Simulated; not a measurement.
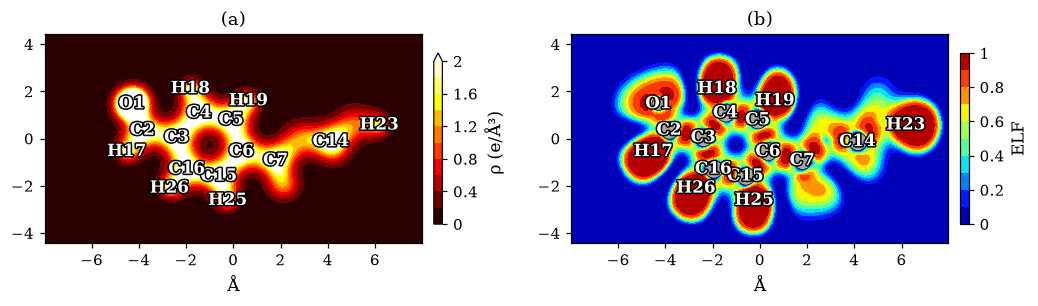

Figure. C14H10O2. (a) electron density; (b) ELF on the plane of atoms C3, C4 and C5. Grey discs cover the atomic cores in the ELF map.

Geometry: r2SCAN-D4/def2-SVP; not at a stationary point (largest force 0.8 eV/Å).

All numbers below come from RKS PBE0-D4/def2-TZVP.

```xyz
26

O     5.3399    1.0861   -0.2143
C     4.8276    0.0097   -0.4261
C     3.3649   -0.2216   -0.4946
C     2.4766    0.8498   -0.3044
C     1.1032    0.6313   -0.3567
C     0.6000   -0.6593   -0.6150
C    -0.8673   -0.9434   -0.7700
O    -1.2318   -1.8250   -1.5328
C    -1.8675   -0.1458    0.0042
C    -1.5822    0.4306    1.2550
C    -2.5826    1.0988    1.9650
C    -3.8685    1.2087    1.4272
C    -4.1620    0.6299    0.1858
C    -3.1719   -0.0555   -0.5144
C     1.4934   -1.7219   -0.8367
C     2.8662   -1.5072   -0.7612
H     5.4503   -0.9117   -0.5900
H     2.8942    1.8437   -0.1197
H     0.4112    1.4674   -0.2250
H    -0.5835    0.3301    1.6888
H    -2.3581    1.5319    2.9439
H    -4.6482    1.7407    1.9802
H    -5.1704    0.7104   -0.2304
H    -3.3813   -0.5359   -1.4740
H     1.0804   -2.7069   -1.0690
H     3.5673   -2.3349   -0.9159
```

**Read the bonding off the picture.**

The section cuts through O, C and H sites.
C–O (1.21 Å): the density is about 3.4 e/Å³ at the midpoint; the ELF peaks at about 0.85 between the atoms: a multiple bond.
C–C (1.39 Å): the density is about 2.1 e/Å³ at the midpoint; the ELF peaks at about 0.95 between the atoms: a covalent bond.
C–H (1.09 Å): ρ at the midpoint is about 2.1 e/Å³; the ELF climbs to about 1 towards the hydrogen, as it does in any bond to H; a covalent bond by its length.
C–C (1.48 Å): ρ is about 1.8 e/Å³ halfway; the ELF peaks at about 0.95 between the atoms: a shared electron pair.
The ELF also peaks beside O1, away from the bonds: lone-pair regions.

Cost: the PBE0-D4/def2-TZVP single point behind this (26 atoms in its input) took 61 s of wall time on 4 threads of Arm Neoverse V1. The command was `dft run in.yaml --threads 4 --pin off --events-out ev --progress --plain --max-ram 9574MiB`. The host was shared, so the time is rough. The program was a development build.
